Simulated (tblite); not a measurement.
Frequency calculation, with input and output: C$_{5}$H$_{11}$B$_{2}$NO$_{2}$

System: C$_{5}$H$_{11}$B$_{2}$NO$_{2}$.
Method: GFN2-xTB harmonic vibrations, gas phase (tblite 0.8.0).

It belongs to a series of runs on one base structure; here: H on C replaced by B(OH)2.

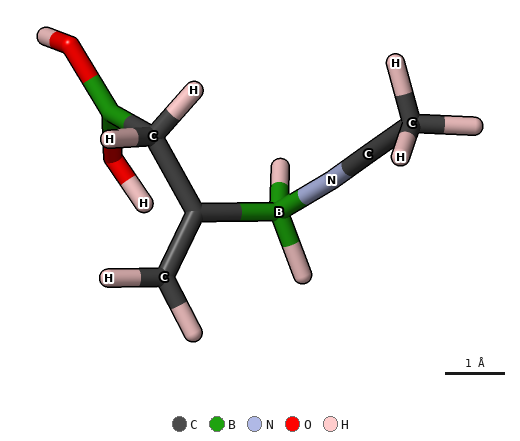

The structure (stick view, seen at a tilt).

## The input
```
{"job": {"kind": "ir", "xc": "GFN2-xTB", "basis": "xTB"}, "charge": 0, "multiplicity": 1}
C     -0.371313    -1.839826    -1.279973
C     -0.371774    -0.668056    -0.660008
B      0.507390     0.597221    -1.180845
N      1.636422     0.628446    -0.243377
C      2.461533     0.544841     0.553849
C      3.494598     0.438348     1.538763
C     -1.237563    -0.445205     0.550474
B     -2.580028     0.360060     0.190522
O     -2.889387     0.765244    -1.068645
O     -3.462286     0.633272     1.181101
H     -0.970999    -2.675771    -0.943361
H      0.223948    -2.018691    -2.160747
H     -0.054933     1.642551    -1.059256
H      0.977222     0.438692    -2.263905
H      3.098617     0.707903     2.518139
H      4.318517     1.107397     1.289166
H      3.863393    -0.587184     1.572855
H     -1.515891    -1.400713     1.003631
H     -0.681454     0.111131     1.308624
H     -2.215553     0.574056    -1.722397
H     -4.239377     1.103229     0.874917
```

The first line tells a small driver script what to run in tblite; the rest is the geometry in Å.

Command:
```bash
OMP_NUM_THREADS=1 python <driver script> task.json out
```

## What the program printed
```
mode    cm-1     km/mol
  1     -10.7      0.06
  2      -5.0      2.85
  3      28.8      5.23
  4      54.5      4.00
  5      61.0      1.47
  6     126.6      2.11
  7     148.6      0.26
  8     225.7      0.15
  9     274.9      1.83
 10     330.2      0.03
 11     337.0      2.36
 12     364.9      9.46
 13     392.4     11.08
 14     411.6      3.17
 15     435.5     13.26
 16     550.1      9.19
 17     587.1     17.85
 18     624.2    284.94
 19     666.8      5.37
 20     730.8      4.65
 21     762.0      2.54
 22     787.1      3.14
 23     789.8     13.29
 24     855.5     71.48
 25     890.8     23.77
 26     931.6      8.11
 27     959.1    101.99
 28     979.8     42.00
 29     982.3    178.47
 30    1000.6     17.96
 31    1004.1     12.81
 32    1034.0     46.94
 33    1072.3    179.80
 34    1095.2      5.37
 35    1173.3     18.67
 36    1206.3     37.87
 37    1216.6     37.63
 38    1245.7    409.01
 39    1293.0    418.51
 40    1370.1     23.40
 41    1416.4     14.96
 42    1416.9     14.13
 43    1425.3      7.78
 44    1471.8      2.50
 45    1689.8     13.18
 46    2378.2     62.33
 47    2420.5    179.19
 48    2444.5    192.68
 49    2946.6     58.23
 50    2966.2     40.13
 51    3002.3      3.36
 52    3003.5      2.69
 53    3009.2      3.08
 54    3034.8    104.66
 55    3094.6     64.14
 56    3605.0     16.98
 57    3607.2     35.84
```

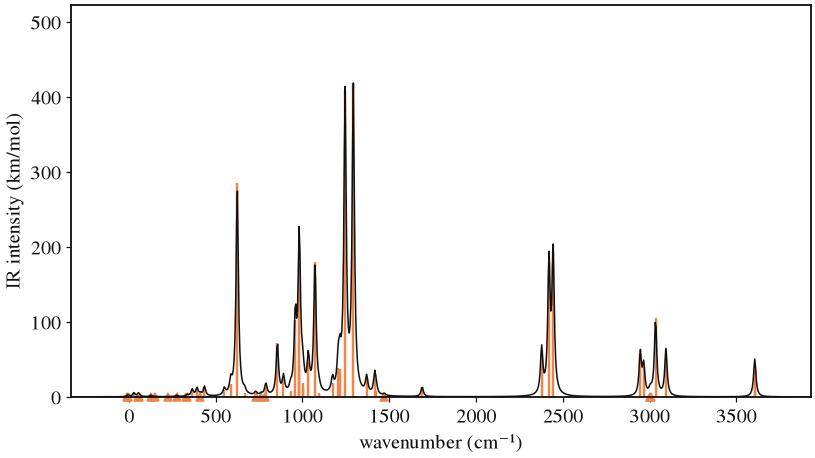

Harmonic infrared spectrum, unscaled: sticks (degenerate modes added up, dark ones marked on the axis) with a Lorentzian envelope of 16 cm⁻¹ full width, scaled to the tallest stick; imaginary modes are drawn at negative wavenumbers. 57 modes from 11i to 3607 cm⁻¹, 1 imaginary beyond 8i (11i cm⁻¹): not a clean minimum; so soft a mode can be a shallow saddle, an incomplete relaxation or noise of the force constants. The strongest line is at 1293 cm⁻¹ (419 km/mol).

## Summary

| quantity | value |
| --- | --- |
| outcome | converged |
| total energy | −812.6381 eV |
| zero-point energy | 99.9740 kcal/mol |
| hardware | 1 CPU thread, shared host |
| wall time | 1.2 s |
| peak memory | 0.18 GiB |

Hardware: one thread of Intel Xeon at 2.7 GHz. The machine was shared with other jobs.
